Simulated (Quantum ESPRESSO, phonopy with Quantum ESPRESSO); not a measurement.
# Be2Al (hypothetical, Fm-3m): phonons against volume, part 5 of 6

Which modes of Be2Al (hypothetical) drive its thermal expansion? The crystal structure is hypothetical: it was made by swapping elements on a known structure type.

Quantum ESPRESSO 7.5; DFT PBEsol, scalar-relativistic, plane waves, GBRV ultrasoft pseudopotentials.

So far. Step 3 (Relaxation): After the last step pw.x solved the final cell once more on a basis chosen for it, which moves the energy without moving the atoms. Step 4 (Ground state at this cell): On a basis chosen for the relaxed cell the pressure is 0.13 GPa, small enough for phonons.

## (7) Phonons, V/V0 1

This step: DFT PBEsol, scalar-relativistic, plane waves, GBRV ultrasoft pseudopotentials (phonopy with Quantum ESPRESSO 4.10.0 / 7.5).

It took 3.8 min on 8 threads of Arm Neoverse V2, shared host; 27 min of CPU time.

Numbers from this step:

* point group: m-3m
* highest frequency: 486.4 cm⁻¹
* lowest frequency on the path: -181.9 cm⁻¹

Phonopy, no LO-TO term. Phonon branches along the path, in cm⁻¹:

```tsv
point	branch 1	branch 2	branch 3	branch 4	branch 5	branch 6	branch 7	branch 8	branch 9
Γ	0	0	0	270	270	270	483	483	483
X	-169	-169	274	294	401	401	456	456	466
U	-164	-114	230	296	388	444	452	457	458
jump to K	-164	-114	230	296	388	444	452	457	458
Γ	0	0	0	270	270	270	483	483	483
L	-113	-113	210	336	336	402	468	472	472
W	-182	142	142	285	436	439	443	443	460
X	-169	-169	274	294	401	401	456	456	466
```

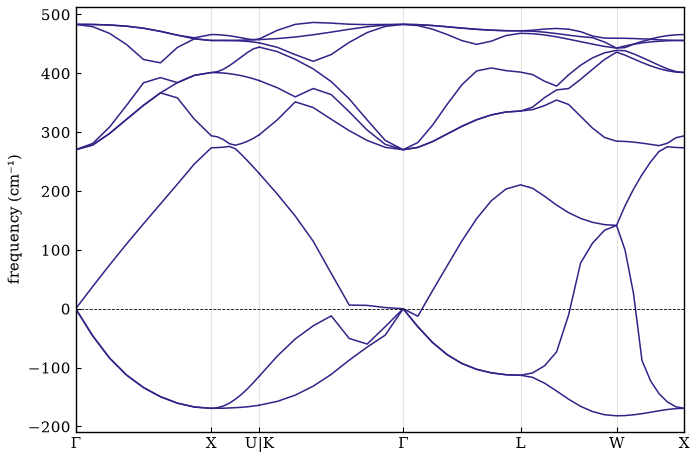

Phonon branches along the path.

The modes has structure finer than the step of the table below, so its rows give means over 50 cm⁻¹, whole bins alone (the curve runs from -191 to 511 cm⁻¹). Peaks (cm⁻¹: height): Al -164.6: 0.00929, 175.4: 0.00733, 466.8: 0.0308; Be -164.6: 0.00976, 369.7: 0.0272, 396.2: 0.0297, 471.3: 0.0461.

Phonopy on the run's constants, 17x17x17 mesh, Gaussian sigma 5.0 cm⁻¹. The modes by wavenumber; means over each step; values in 1/cm⁻¹/cell:

```tsv
wavenumber (cm⁻¹)	Al	Be
-150	0.00802	0.00806
-100	0.00704	0.00612
-50	0.00321	0.00274
0	3.5e-4	3.1e-4
50	0.00156	0.00132
100	0.00238	0.00192
150	0.00503	0.00354
200	0.00344	0.00216
250	8.1e-4	7.5e-4
300	7.3e-4	0.00839
350	0.00161	0.0230
400	0.00313	0.0218
450	0.0164	0.0303
```

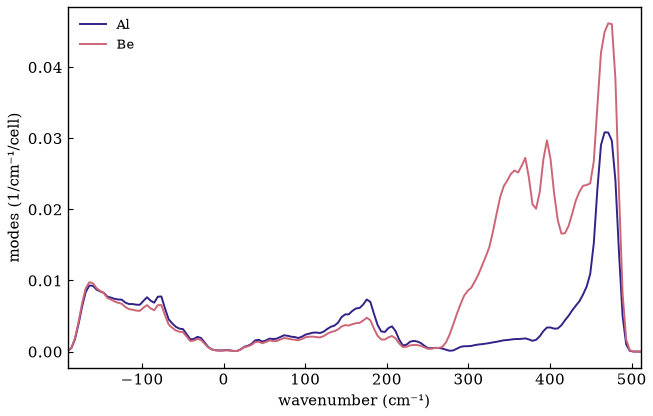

Modes against wavenumber.

No LO-TO term. Modes at Γ, with each element's share of the kinetic energy:

```tsv
mode	frequency (cm⁻¹)	symmetry	Be %	Al %
1	0.0	T1u	40	60
2	0.0	T1u	40	60
3	0.0	T1u	40	60
4	270.2	T2g	100	0
5	270.2	T2g	100	0
6	270.2	T2g	100	0
7	483.2	T1u	60	40
8	483.2	T1u	60	40
9	483.2	T1u	60	40
```

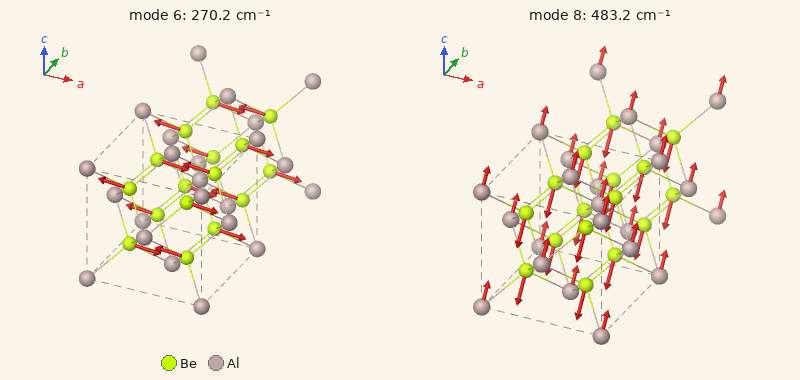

Displacement patterns of modes 6 and 8 at Γ; arrows are exaggerated. 1×2×1 conventional cells are drawn. Some periodic images of atoms are drawn too.

The lowest frequency on the path is -182 cm⁻¹, so the cell is unstable here and gives no valid free energy.

The time given is that of the 2 pw.x runs on displaced cells behind this step.

## (8) Ground state at this cell, V/V0 1.015

A tight ground state at this cell gives the energy of this member; its pressure is the stress at this cutoff, which can carry an offset from the finite basis.

This step: DFT PBEsol, scalar-relativistic, plane waves, GBRV ultrasoft pseudopotentials (Quantum ESPRESSO 7.5).

System of this step: Be2Al (hypothetical). Symmetry: Fm-3m, No. 225, cubic system. Conventional cell: a = 5.472 Å, b = 5.472 Å, c = 5.472 Å, α = 90.00°, β = 90.00°, γ = 90.00°. Nearest to Be lie 4 Al at 2.37 Å. Nearest to Al lie 8 Be at 2.37 Å. Farther neighbours are not listed.

File scf.in:

```
&CONTROL
  calculation = 'scf'
  prefix      = 'x'
  outdir      = './tmp'
  pseudo_dir  = './pseudo'
  tprnfor     = .true.
  tstress     = .true.
/
&SYSTEM
  ibrav       = 0
  nat         = 3
  ntyp        = 2
  ecutwfc     = 45.0
  ecutrho     = 270.0
  occupations = 'smearing'
  smearing    = 'mv'
  degauss     = 0.02
/
&ELECTRONS
  conv_thr         = 1.0d-12
  mixing_beta      = 0.7
  electron_maxstep = 100
/
ATOMIC_SPECIES
 Be      9.0122  Be.upf
 Al     26.9815  Al.upf
CELL_PARAMETERS angstrom
     0.000000000    2.736002643    2.736002643
     2.736002643    0.000000000    2.736002643
     2.736002643    2.736002643    0.000000000
ATOMIC_POSITIONS crystal
 Be     0.250000000   0.250000000   0.250000000
 Be     0.750000000   0.750000000   0.750000000
 Al     0.000000000   0.000000000   0.000000000
K_POINTS automatic
 12 12 12 0 0 0
```

Launch:

```console
OMP_NUM_THREADS=1 mpirun -n 8 pw.x -nk 8 -in scf.in > scf.out
```

Output:

```text
[banner, memory and clock lines left out]
Program PWSCF v.7.5

     Message from routine setup:
     using ibrav=0 with symmetry is DISCOURAGED, use correct ibrav instead

     G-vector sticks info

     bravais-lattice index     =            0
     lattice parameter (alat)  =       7.3119  a.u.
     unit-cell volume          =     276.4242 (a.u.)^3
     number of atoms/cell      =            3
     number of atomic types    =            2
[...]
Total force =     0.000000     Total SCF correction =     0.000000

     Computing stress (Cartesian axis) and pressure

          total   stress  (Ry/bohr**3)                   (kbar)     P=      -10.13
  -0.00006883  -0.00000000  -0.00000000          -10.13       -0.00       -0.00
  -0.00000000  -0.00006883  -0.00000000           -0.00      -10.13       -0.00
  -0.00000000  -0.00000000  -0.00006883           -0.00       -0.00      -10.13

     XML data file, charge density, pseudopotentials, collected wavefunctions
[key lines of the parts left out:]
!    total energy              =     -62.73301570 Ry
the Fermi energy is     5.2310 ev
convergence has been achieved in   9 iterations
```

Elapsed: 2.9 s, on 8 MPI ranks.

The run ends at a pressure of -1.01 GPa.

## (9) A displaced supercell

One atom (for the harmonic constants) or a pair of atoms (for the cubic ones) is moved by a few hundredths of an ångström; the forces on all atoms give a column of force constants. The threshold is tight because the forces are small.

System of this step: Be2Al (hypothetical). Symmetry: Cm, No. 8, monoclinic system. Conventional cell: a = 13.404 Å, b = 7.739 Å, c = 7.739 Å, α = 90.00°, β = 125.26°, γ = 90.00°. Nearest to Be lie 4 Al at 2.35 to 2.39 Å. Nearest to Be lie 4 Al at 2.37 Å. Be has 4 Al at 2.37 Å nearest. Nearest to Be lie 4 Al at 2.37 Å. Farther neighbours are not listed.

File disp-00001.in:

```
&CONTROL
  calculation = 'scf'
  prefix      = 'x'
  outdir      = './tmp'
  pseudo_dir  = './pseudo'
  tprnfor     = .true.
  disk_io     = 'none'
/
&SYSTEM
  ibrav       = 0
  nat         = 24
  ntyp        = 2
  ecutwfc     = 45.0
  ecutrho     = 270.0
  occupations = 'smearing'
  smearing    = 'mv'
  degauss     = 0.02
/
&ELECTRONS
  conv_thr         = 1.0d-11
  mixing_beta      = 0.7
  electron_maxstep = 100
/
ATOMIC_SPECIES
 Be      9.0122  Be.upf
 Al     26.9815  Al.upf
CELL_PARAMETERS angstrom
     0.000000000    5.472005287    5.472005287
     5.472005287    0.000000000    5.472005287
     5.472005287    5.472005287    0.000000000
ATOMIC_POSITIONS crystal
 Be     0.127584452   0.125000000   0.125000000
 Be     0.625000000   0.125000000   0.125000000
 Be     0.125000000   0.625000000   0.125000000
 Be     0.625000000   0.625000000   0.125000000
 Be     0.125000000   0.125000000   0.625000000
 Be     0.625000000   0.125000000   0.625000000
 Be     0.125000000   0.625000000   0.625000000
 Be     0.625000000   0.625000000   0.625000000
 Be     0.375000000   0.375000000   0.375000000
 Be     0.875000000   0.375000000   0.375000000
 Be     0.375000000   0.875000000   0.375000000
 Be     0.875000000   0.875000000   0.375000000
 Be     0.375000000   0.375000000   0.875000000
 Be     0.875000000   0.375000000   0.875000000
 Be     0.375000000   0.875000000   0.875000000
 Be     0.875000000   0.875000000   0.875000000
 Al     0.000000000   0.000000000   0.000000000
 Al     0.500000000   0.000000000   0.000000000
 Al     0.000000000   0.500000000   0.000000000
 Al     0.500000000   0.500000000   0.000000000
 Al     0.000000000   0.000000000   0.500000000
 Al     0.500000000   0.000000000   0.500000000
 Al     0.000000000   0.500000000   0.500000000
 Al     0.500000000   0.500000000   0.500000000
K_POINTS automatic
 5 5 5 0 0 0
```

Launch:

```console
OMP_NUM_THREADS=1 mpirun -n 4 pw.x -nk 4 -in disp-00001.in > disp-00001.out
```

Output:

```text
[banner, memory and clock lines left out]
Program PWSCF v.7.5

     Message from routine setup:
     using ibrav=0 with symmetry is DISCOURAGED, use correct ibrav instead

     G-vector sticks info

     bravais-lattice index     =            0
     lattice parameter (alat)  =      14.6238  a.u.
     unit-cell volume          =    2211.3940 (a.u.)^3
     number of atoms/cell      =           24
     number of atomic types    =            2
[...]
atom    2 type  1   force =     0.00000330    0.00024594    0.00024594
     atom    3 type  1   force =     0.00015682   -0.00001222    0.00008764
[...]
atom   23 type  2   force =     0.00006389   -0.00000694   -0.00000694
     atom   24 type  2   force =    -0.00006404   -0.00000713   -0.00000713

     Total force =     0.004550     Total SCF correction =     0.000005
     Message from routine punch:
     Nothing written, as per user request (disk_io='none')
[key lines of the parts left out:]
!    total energy              =    -501.86284060 Ry
the Fermi energy is     5.2037 ev
convergence has been achieved in  13 iterations
```

The job ended after 3.7 min (4 MPI ranks).

## (10) Lattice dynamics at this volume, V/V0 1.015

This step: DFT PBEsol, scalar-relativistic, plane waves, GBRV ultrasoft pseudopotentials (phonopy with Quantum ESPRESSO 4.10.0 / 7.5).

Elapsed: 3.7 min, on 8 threads; 26 min of CPU time.

The lowest frequency on the path is -180 cm⁻¹, so the cell is unstable here and gives no valid free energy. The highest zone-centre mode (no LO–TO term) moved by -2.0 % for a volume change of +1.5 %.

The time given is that of the 2 pw.x runs on displaced cells behind this step.

## (11) Ground state at this cell, V/V0 0.985

A tight ground state at this cell gives the energy of this member; its pressure is the stress at this cutoff, which can carry an offset from the finite basis.

This step: DFT PBEsol, scalar-relativistic, plane waves, GBRV ultrasoft pseudopotentials (Quantum ESPRESSO 7.5).

System of this step: Be2Al (hypothetical). The structure is cubic, space group Fm-3m (No. 225). Conventional cell: a = 5.418 Å, b = 5.418 Å, c = 5.418 Å, α = 90.00°, β = 90.00°, γ = 90.00°. Nearest to Be lie 4 Al at 2.35 Å. Nearest to Al lie 8 Be at 2.35 Å. Farther neighbours are not listed.

scf.in: that of step 8 with these lines changed.

```diff
@@ -27,5 +27,5 @@
 CELL_PARAMETERS angstrom
-     0.000000000    2.736002643    2.736002643
-     2.736002643    0.000000000    2.736002643
-     2.736002643    2.736002643    0.000000000
+     0.000000000    2.708776930    2.708776930
+     2.708776930    0.000000000    2.708776930
+     2.708776930    2.708776930    0.000000000
 ATOMIC_POSITIONS crystal
```

Launch:

```console
OMP_NUM_THREADS=1 mpirun -n 8 pw.x -nk 8 -in scf.in > scf.out
```

Output:

```text
[banner, memory and clock lines left out]
Program PWSCF v.7.5

     Message from routine setup:
     using ibrav=0 with symmetry is DISCOURAGED, use correct ibrav instead

     G-vector sticks info

     bravais-lattice index     =            0
     lattice parameter (alat)  =       7.2391  a.u.
     unit-cell volume          =     268.2541 (a.u.)^3
     number of atoms/cell      =            3
     number of atomic types    =            2
[...]
Total force =     0.000000     Total SCF correction =     0.000000

     Computing stress (Cartesian axis) and pressure

          total   stress  (Ry/bohr**3)                   (kbar)     P=       13.46
   0.00009148  -0.00000000   0.00000000           13.46       -0.00        0.00
  -0.00000000   0.00009148  -0.00000000           -0.00       13.46       -0.00
   0.00000000  -0.00000000   0.00009148            0.00       -0.00       13.46

     XML data file, charge density, pseudopotentials, collected wavefunctions
[key lines of the parts left out:]
!    total energy              =     -62.73292028 Ry
the Fermi energy is     5.4684 ev
convergence has been achieved in   9 iterations
```

Elapsed: 2.9 s, on 8 MPI ranks.

The run ends at a pressure of 1.35 GPa.

## (12) A displaced supercell

One atom (for the harmonic constants) or a pair of atoms (for the cubic ones) is moved by a few hundredths of an ångström; the forces on all atoms give a column of force constants. The threshold is tight because the forces are small.

System of this step: Be2Al (hypothetical). The structure is monoclinic, space group Cm (No. 8). The conventional cell has a = 13.270 Å, b = 7.662 Å, c = 7.662 Å, α = 90.00°, β = 125.26°, γ = 90.00°. Nearest to Be lie 4 Al at 2.33 to 2.36 Å. Be has 4 Al at 2.35 Å nearest. Nearest to Be lie 4 Al at 2.35 Å. Nearest to Be lie 4 Al at 2.35 Å. Farther neighbours are not listed.

disp-00001.in: that of step 9 with these lines changed.

```diff
@@ -27,7 +27,7 @@
 CELL_PARAMETERS angstrom
-     0.000000000    5.472005287    5.472005287
-     5.472005287    0.000000000    5.472005287
-     5.472005287    5.472005287    0.000000000
+     0.000000000    5.417553861    5.417553861
+     5.417553861    0.000000000    5.417553861
+     5.417553861    5.417553861    0.000000000
 ATOMIC_POSITIONS crystal
- Be     0.127584452   0.125000000   0.125000000
+ Be     0.127610428   0.125000000   0.125000000
  Be     0.625000000   0.125000000   0.125000000
```

Launch:

```console
OMP_NUM_THREADS=1 mpirun -n 4 pw.x -nk 4 -in disp-00001.in > disp-00001.out
```

Output:

```text
[banner, memory and clock lines left out]
Program PWSCF v.7.5

     Message from routine setup:
     using ibrav=0 with symmetry is DISCOURAGED, use correct ibrav instead

     G-vector sticks info

     bravais-lattice index     =            0
     lattice parameter (alat)  =      14.4783  a.u.
     unit-cell volume          =    2146.0326 (a.u.)^3
     number of atoms/cell      =           24
     number of atomic types    =            2
[...]
atom    2 type  1   force =    -0.00000114    0.00025928    0.00025928
     atom    3 type  1   force =     0.00016735   -0.00001825    0.00009578
[...]
atom   23 type  2   force =     0.00006800   -0.00000575   -0.00000575
     atom   24 type  2   force =    -0.00006716   -0.00000600   -0.00000600

     Total force =     0.004988     Total SCF correction =     0.000005
     Message from routine punch:
     Nothing written, as per user request (disk_io='none')
[key lines of the parts left out:]
!    total energy              =    -501.86219347 Ry
the Fermi energy is     5.4413 ev
convergence has been achieved in  13 iterations
```

Elapsed: 3.6 min, on 4 MPI ranks; 15 min of CPU time.

## (13) Phonons, V/V0 0.985

This step: DFT PBEsol, scalar-relativistic, plane waves, GBRV ultrasoft pseudopotentials (phonopy with Quantum ESPRESSO 4.10.0 / 7.5).

Elapsed: 3.6 min, on 8 threads.

The lowest frequency on the path is -186 cm⁻¹, so the cell is unstable here and gives no valid free energy. The highest zone-centre mode (no LO–TO term) moved by +2.0 % for a volume change of -1.5 %.

The time given is that of the 2 pw.x runs on displaced cells behind this step.

## (14) Self-consistent run, V/V0 1.03

A tight ground state at this cell gives the energy of this member; its pressure is the stress at this cutoff, which can carry an offset from the finite basis.

This step: DFT PBEsol, scalar-relativistic, plane waves, GBRV ultrasoft pseudopotentials (Quantum ESPRESSO 7.5).

System of this step: Be2Al (hypothetical). It takes space group Fm-3m (No. 225, cubic). The conventional cell has a = 5.499 Å, b = 5.499 Å, c = 5.499 Å, α = 90.00°, β = 90.00°, γ = 90.00°. Nearest to Be lie 4 Al at 2.38 Å. Nearest to Al lie 8 Be at 2.38 Å. Farther neighbours are not listed.

scf.in: that of step 11 with these lines changed.

```diff
@@ -27,5 +27,5 @@
 CELL_PARAMETERS angstrom
-     0.000000000    2.708776930    2.708776930
-     2.708776930    0.000000000    2.708776930
-     2.708776930    2.708776930    0.000000000
+     0.000000000    2.749414635    2.749414635
+     2.749414635    0.000000000    2.749414635
+     2.749414635    2.749414635    0.000000000
 ATOMIC_POSITIONS crystal
```

Launch:

```console
OMP_NUM_THREADS=1 mpirun -n 8 pw.x -nk 8 -in scf.in > scf.out
```

Output:

```text
[banner, memory and clock lines left out]
Program PWSCF v.7.5

     Message from routine setup:
     using ibrav=0 with symmetry is DISCOURAGED, use correct ibrav instead

     G-vector sticks info

     bravais-lattice index     =            0
     lattice parameter (alat)  =       7.3477  a.u.
     unit-cell volume          =     280.5093 (a.u.)^3
     number of atoms/cell      =            3
     number of atomic types    =            2
[...]
Total force =     0.000000     Total SCF correction =     0.000000

     Computing stress (Cartesian axis) and pressure

          total   stress  (Ry/bohr**3)                   (kbar)     P=      -20.76
  -0.00014113  -0.00000000   0.00000000          -20.76       -0.00        0.00
   0.00000000  -0.00014113   0.00000000            0.00      -20.76        0.00
   0.00000000   0.00000000  -0.00014113            0.00        0.00      -20.76

     XML data file, charge density, pseudopotentials, collected wavefunctions
[key lines of the parts left out:]
!    total energy              =     -62.73259392 Ry
the Fermi energy is     5.1169 ev
convergence has been achieved in   9 iterations
```

Elapsed: 2.9 s, on 8 MPI ranks; 22 s of CPU time.

The run ends at a pressure of -2.08 GPa.

## (15) Forces on a displaced cell

One atom (for the harmonic constants) or a pair of atoms (for the cubic ones) is moved by a few hundredths of an ångström; the forces on all atoms give a column of force constants. The threshold is tight because the forces are small.

System of this step: Be2Al (hypothetical). Symmetry: Cm, No. 8, monoclinic system. Conventional cell: a = 13.469 Å, b = 7.777 Å, c = 7.777 Å, α = 90.00°, β = 125.26°, γ = 90.00°. Nearest to Be lie 4 Al at 2.36 to 2.40 Å. Nearest to Be lie 4 Al at 2.38 Å. Nearest to Be lie 4 Al at 2.38 Å. Farther neighbours are not listed.

disp-00001.in: that of step 12 with these lines changed.

```diff
@@ -27,7 +27,7 @@
 CELL_PARAMETERS angstrom
-     0.000000000    5.417553861    5.417553861
-     5.417553861    0.000000000    5.417553861
-     5.417553861    5.417553861    0.000000000
+     0.000000000    5.498829271    5.498829271
+     5.498829271    0.000000000    5.498829271
+     5.498829271    5.498829271    0.000000000
 ATOMIC_POSITIONS crystal
- Be     0.127610428   0.125000000   0.125000000
+ Be     0.127571845   0.125000000   0.125000000
  Be     0.625000000   0.125000000   0.125000000
```

Launch:

```console
OMP_NUM_THREADS=1 mpirun -n 4 pw.x -nk 4 -in disp-00001.in > disp-00001.out
```

Output:

```text
[banner, memory and clock lines left out]
Program PWSCF v.7.5

     Message from routine setup:
     using ibrav=0 with symmetry is DISCOURAGED, use correct ibrav instead

     G-vector sticks info

     bravais-lattice index     =            0
     lattice parameter (alat)  =      14.6955  a.u.
     unit-cell volume          =    2244.0747 (a.u.)^3
     number of atoms/cell      =           24
     number of atomic types    =            2
[...]
atom    2 type  1   force =     0.00000288    0.00024244    0.00024244
     atom    3 type  1   force =     0.00015503   -0.00001163    0.00008629
[...]
atom   23 type  2   force =     0.00006200   -0.00000732   -0.00000732
     atom   24 type  2   force =    -0.00006208   -0.00000750   -0.00000750

     Total force =     0.004351     Total SCF correction =     0.000003
     Message from routine punch:
     Nothing written, as per user request (disk_io='none')
[key lines of the parts left out:]
!    total energy              =    -501.85941607 Ry
the Fermi energy is     5.0895 ev
convergence has been achieved in  14 iterations
```

Wall time 4 min (4 MPI ranks); 16 min of CPU time.

## (16) Lattice dynamics at this volume, V/V0 1.03

This step: DFT PBEsol, scalar-relativistic, plane waves, GBRV ultrasoft pseudopotentials (phonopy with Quantum ESPRESSO 4.10.0 / 7.5).

Elapsed: 4 min, on 8 threads; 27 min of CPU time.

The lowest frequency on the path is -178 cm⁻¹, so the cell is unstable here and gives no valid free energy. The highest zone-centre mode (no LO–TO term) moved by -3.9 % for a volume change of +3.0 %.

The time given is that of the 2 pw.x runs on displaced cells behind this step.

(Part 5 of 6 ends here.)

[Logs are printed without paths, hosts, clocks, repeated set-up lines and the standing remarks that a program may print on its own settings, such as how far it seeks lower states.]

[Hosts, paths, dates, database ids (printed as entryN), source tags and the programs' standing remarks are cut or masked in the printed files.]

[A step with changed settings may run another functional than the one named; its input shows which.]

[Of the runs on displaced cells, only some may be shown.]
